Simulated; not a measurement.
# Calculations on GeH$_{4}$O$_{2}$Cl$_{2}$

**1. Relaxation**

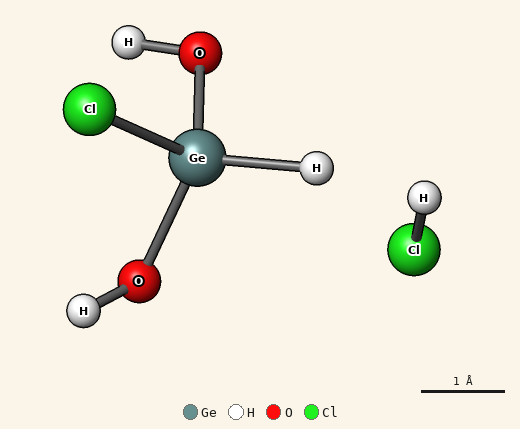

Starting structure of GeH4O2Cl2. The picture is a ball-and-stick view, seen at a tilt.

The run was meant to prepare an end point of a later path (reaction) calculation, from a guessed geometry; whether the relaxed structure still is that end point isn't judged here.

All numbers below come from RKS B3LYP/def2-SVP.

Input
```yaml
crystal:
  periodic: [false, false, false]
  atoms:
    - { symbol: Ge, position_ang: [-0.093628, -0.181852, 0.055889] }
    - { symbol: H, position_ang: [0.066178, -0.105602, 1.587959] }
    - { symbol: O, position_ang: [1.418183, -0.169186, -0.863217] }
    - { symbol: H, position_ang: [1.610576, -1.042861, -1.232856] }
    - { symbol: O, position_ang: [-1.12389, 1.169678, -0.407446] }
    - { symbol: H, position_ang: [-1.258011, 1.220206, -1.366358] }
    - { symbol: Cl, position_ang: [-1.054133, -2.080374, -0.440407] }
    - { symbol: Cl, position_ang: [1.540502, 2.386696, 1.631394] }
    - { symbol: H, position_ang: [0.741322, 1.507697, 2.236041] }
basis:
  gaussian: { orbitals: def2-SVP }
hamiltonian:
  xc: b3lyp
relax:
  f_tol: 0.03
  max_steps: 50
output:
  orbitals: {}
```

Run as
```bash
dft run input.yaml --threads 4 --pin off --max-ram 5120MiB --backend cpu --events-out ev --progress --plain --runs-dir out
```

Predict the outcome.

The largest move after the best rigid fit is that of H9, 1.35 Å. Largest moves by element: H 1.35 Å, Cl 0.82 Å, O 0.68 Å, Ge 0.36 Å. Some distances before and after: Ge1–Cl8 3.428 → 3.955 Å, Cl8–H9 1.333 → 1.309 Å, Ge1–O5 1.761 → 1.782 Å, Ge1–H2 1.542 → 1.525 Å. Bond angles that change, for instance: O3–Ge1–O5 111.0° → 105.8°, Ge1–O3–H4 111.2° → 113.7°, H2–Ge1–Cl7 108.3° → 110.8°. The energy falls by 0.383 eV in 18 accepted moves (20 points after the start). The largest force component goes from 0.92 to 0.029 eV/Å. The line search rejected the trial steps at points 6, 15 of the run, counted from 0.

The structure at the end:

```xyz
9

Ge    0.0709   -0.4898    0.1269
H     0.4739   -0.7297    1.5777
O     1.3914   -0.4767   -1.0489
H     1.4541   -1.2875   -1.5727
O    -0.6466    1.1402    0.0707
H    -0.7640    1.4732   -0.8317
Cl   -1.3768   -1.9711   -0.5262
Cl    1.0352    2.7717    2.1451
H     0.2089    2.2741    1.2601
```

After the run, drawn alike:

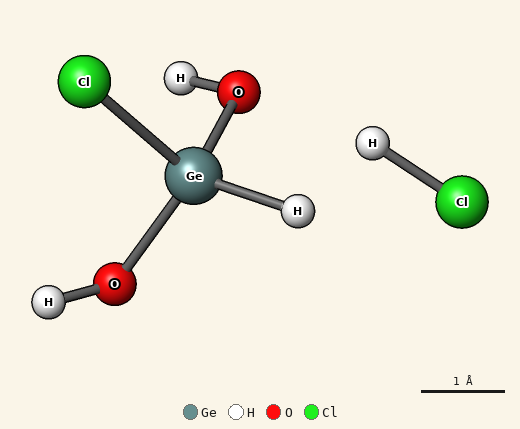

**2. Relaxation**

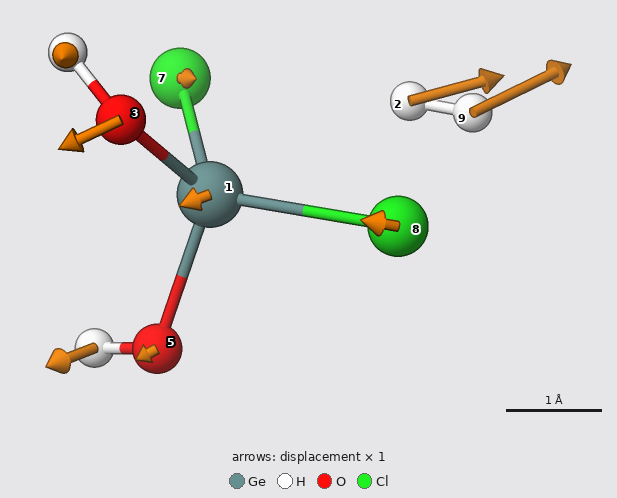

A relaxation of GeH$_{4}$O$_{2}$Cl$_{2}$. The starting structure is drawn; orange arrows show the displacements, at their true length. The two geometries are superimposed by the best rigid fit.

A ball-and-stick model, seen at a tilt.

The run was meant to prepare an end point of a later path (reaction) calculation, from a guessed geometry; whether the relaxed structure still is that end point isn't judged here.

Method: RKS B3LYP/def2-SVP. Settings: no spin polarisation; force threshold 0.03 eV/Å; at most 50 steps.

### Atoms of which element are displaced furthest, and by how much?

Hydrogen: up to 1.43 Å, against 0.75 Å for oxygen.

### Describe the change and its energy.

An H atom moves most after the best rigid fit: 1.43 Å. Largest moves by element: H 1.43 Å, O 0.75 Å, Cl 0.45 Å, Ge 0.37 Å. Among the contacts that change: Cl–Ge 2.192 → 2.145 Å, H–H 0.717 → 0.761 Å, Cl–Ge 2.178 → 2.166 Å, Ge–O 1.763 → 1.754 Å. Bond angles that change, for instance: Cl–Ge–Cl 122.9° → 108.1°, O–Ge–Cl 105.0° → 112.9°, O–Ge–O 114.1° → 107.2°. Among other motions, groups turn about Ge–O by about 60°, Ge–O by about 50°. The energy falls by 11.0 kcal/mol in 13 accepted moves (15 points after the start). Largest force component: 1.3 eV/Å at the start, 0.03 eV/Å at the end. The line search rejected the trial steps at points 7, 12 of the run, counted from 0. The forces were under the threshold at step 11 (counted from 0), but the run went on from there.

Limits of the set-up: the start holds two separate molecules, 2.4 Å apart at their closest, whose relative position is a soft coordinate and is computed without a dispersion correction.

**3. Path**

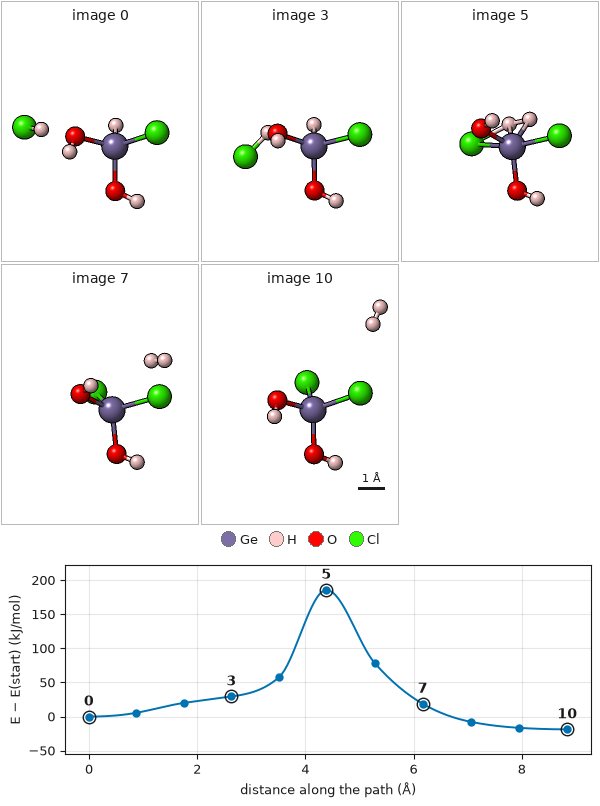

NEB run on GeH4O2Cl2. Images are numbered from 0 (start) to 10 (end). The picture is a ball-and-stick view, seen from a free direction.

All numbers below come from RKS B3LYP/def2-SVP. Run with 9 movable images; climbing image; force threshold 0.03 eV/Å; iteration limit 60; starting path through a guess of the saddle point.

Q: Describe the mechanism and the energy profile.

A: Forward barrier 185.8 kJ/mol, backward barrier 204.6 kJ/mol, with image 5 at the top; the reaction energy is −18.7 kJ/mol. Breaking: Cl–H (1.31 → 4.19 Å), Ge–H (1.52 → 4.17 Å). Forming: Cl–Ge (3.95 → 2.15 Å), H–H (3.03 → 0.76 Å). The band converged in 23 iterations. The largest component of the band force went from 16 to 0.03 eV/Å. The climbing image converged on the top of the path. Its vibrational analysis gives one imaginary mode (1062i cm⁻¹), as a transition state must have.

The run took 5.7 min on 4 threads of AMD EPYC 7B13 (Zen 3) (shared host), peak memory 0.34 GiB.
